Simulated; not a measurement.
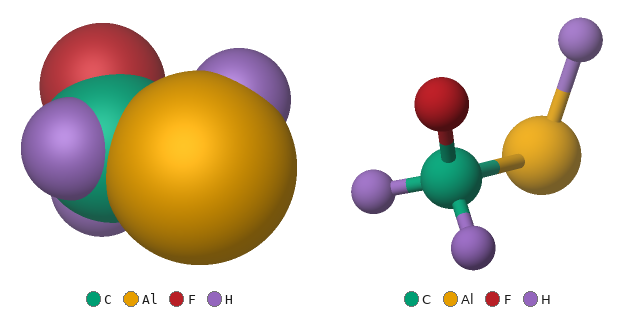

Both panels show the same species.

Charge −1, singlet. Computed geometry: PBE-D4/def2-SVPD optimisation. No frequency run is at hand to confirm it as a minimum.

Description:

Formula CH3AlF(-). Coordination: 1 C tetrahedral; 1 Al bent.

Cost: the calculation behind this (6 atoms in its input) took 18 s of wall time on 2 threads of Arm Neoverse V2. The host was shared, and the program was a development build.
